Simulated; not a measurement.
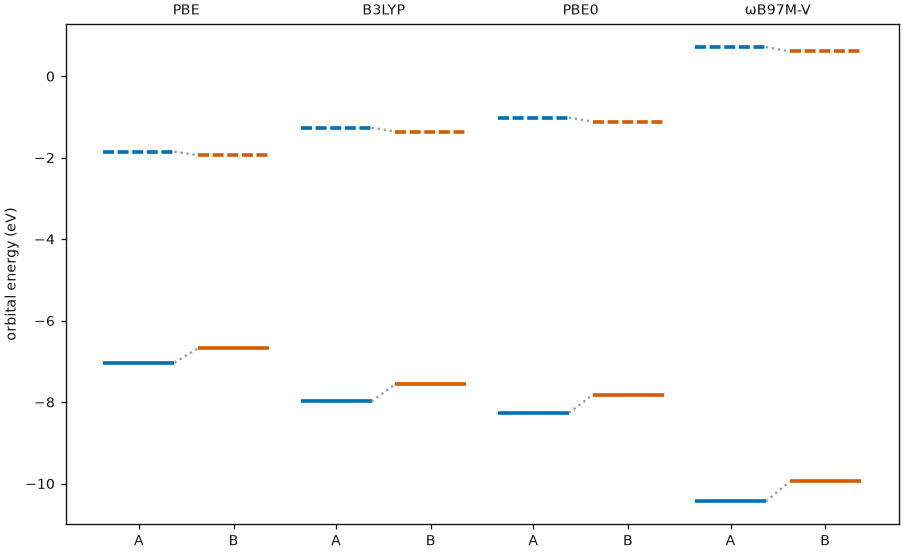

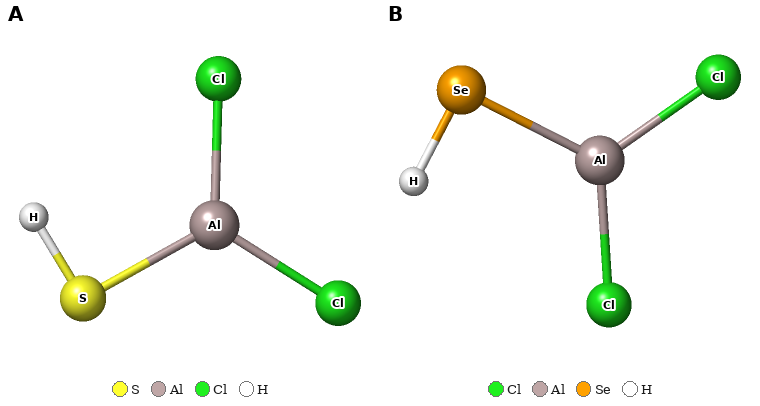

One change: A, AlHSCl₂ (SMILES [SH][Al]([Cl])[Cl]), becomes B, AlHSeCl₂ (SMILES [Cl][Al]([Cl])[SeH]). SH on Al is replaced by SeH. HOMO (solid) and LUMO (dashed) computed in def2-TZVPP at PBE0-D4/def2-TZVP geometries, both minima by their frequencies, gas phase. Empty levels above zero depend strongly on the basis.

### What does the change do to HOMO and LUMO?

PBE: the HOMO rises by 0.35 eV, the LUMO falls by 0.08 eV, and the separation goes from 5.18 to 4.74 eV. B3LYP: the HOMO rises by 0.42 eV, the LUMO falls by 0.09 eV, and the separation goes from 6.72 to 6.20 eV. PBE0: the HOMO rises by 0.44 eV, the LUMO falls by 0.10 eV, and the separation goes from 7.25 to 6.71 eV. ωB97M-V: the HOMO rises by 0.49 eV, the LUMO falls by 0.11 eV, and the separation goes from 11.15 to 10.55 eV.

### Do the functionals agree on the effect?

They agree on the direction for both levels; the HOMO shift lies between 0.35 and 0.49 eV and the LUMO shift between −0.11 and −0.08 eV, while the separations themselves differ by up to 6.0 eV between functionals.
